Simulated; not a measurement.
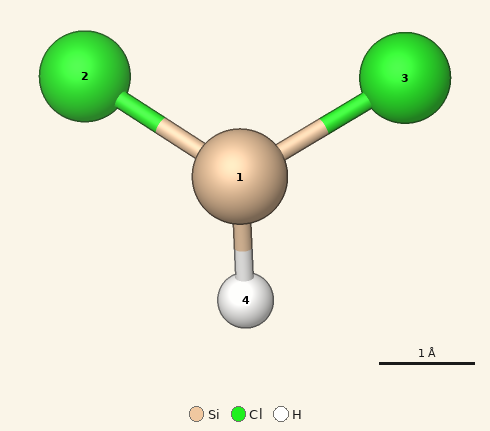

The structure as given in the input (ball-and-stick view, seen on its broad side; atoms are numbered from 1 in the order of the input).

**Run report: SiHCl₂, single-point calculation**

SiHCl₂, multiplicity 2, computed with CCSD(T)/def2-SVP, UHF.

The geometry was optimised with PBE0/def2-SVP.

**The input**
```yaml
crystal:
  periodic: [false, false, false]
  atoms:
    - {symbol: Si, position_ang: [-0.057359, -0.017026, 0.077089]}
    - {symbol: Cl, position_ang: [0.017870, 1.968318, -0.482145]}
    - {symbol: Cl, position_ang: [-0.486421, -1.202075, -1.557399]}
    - {symbol: H, position_ang: [-1.165020, -0.177787, 1.070566]}
basis:
  gaussian: {orbitals: def2-SVP}
magnetization: {spin_polarized: true, initial_magnetization: 1}
correlation: {method: ccsd_t, frozen_orbitals: {Cl: 5, H: 0, Si: 5}}
scf: {omitted_lower_state_checks: [cluster_reference, increment]}
```

Run on 1 thread of Arm Neoverse V2, 24 GiB of memory available, shared host.

Run as:
```bash
dft run run.yaml --threads 1 --pin off --max-ram 3480MiB --events-out events.jsonl --progress --plain --runs-dir runs
```

**Output**
```
Functional definition: HF
  name "HF"
  exchange = exact_x
  correlation = 0
these checks for a lower state are left out or cut short: cluster_reference, increment
538 factors; integrals over basis functions are off by at most 9.9e-4 eV
mean field evaluation 1: about -32875.3435 eV, gradient 1.2e1 eV
mean field evaluation 2: about -32875.3452 eV, gradient 1.2e1 eV
mean field evaluation 4: about -32876.4933 eV, gradient 1.6e0 eV
mean field evaluation 8: about -32876.5384 eV, gradient 1.0e-3 eV
mean field -32876.53838171 eV, -1208.1905010097 hartree, gradient 1.7e-6 eV, S^2 0.753925; 0 other end points of the search recorded, 0 dependent functions left out
15 core orbitals not correlated: weight in the atoms' cores, before any rotation towards them, 1.000 or more for the frozen orbitals, at most 0.000 for the correlated occupied ones
reference -32876.53838171 eV, -1208.1905010097 hartree; 10, 9 occupied and 34, 35 virtual orbitals, 538 factors
second order -9.26488592 eV of doubles, -0.00000000 eV of singles
cycle   1  -9.95408675 eV  change   -6.9e-1 eV  update   6.7e-2
cycle   2  -10.18543626 eV  change   -2.3e-1 eV  update   2.1e-2
cycle   3  -10.22659082 eV  change   -4.1e-2 eV  update   1.1e-2
cycle   4  -10.22365289 eV  change    2.9e-3 eV  update   3.9e-3
cycle   5  -10.22309345 eV  change    5.6e-4 eV  update   1.6e-3
cycle   6  -10.22328494 eV  change   -1.9e-4 eV  update   5.1e-4
cycle   7  -10.22342487 eV  change   -1.4e-4 eV  update   1.9e-4
cycle   8  -10.22346010 eV  change   -3.5e-5 eV  update   5.9e-5
cycle   9  -10.22344989 eV  change    1.0e-5 eV  update   2.6e-5
cycle  10  -10.22344847 eV  change    1.4e-6 eV  update   9.8e-6
perturbative correction -0.23120747 eV, -0.0084967178 hartree
Total energy: -32886.99303765 eV, -1208.5747025293 hartree
Checks for a lower state left out: cluster_reference, increment
```

**Key numbers**

- outcome: converged
- total energy: −1208.574703 hartree
- SCF energy: −1208.190501 hartree
- MP2 energy: −1208.530979 hartree
- CCSD energy: −1208.566206 hartree
- correlation energy: −0.384202 hartree
- (T) correction: −0.008497 hartree
- basis functions: 59
- T1 diagnostic: 0.012
- ⟨S²⟩: 0.754
- SCF solution under orbital rotations: stable
- wall time: 2.2 s
- peak memory: 0.15 GiB
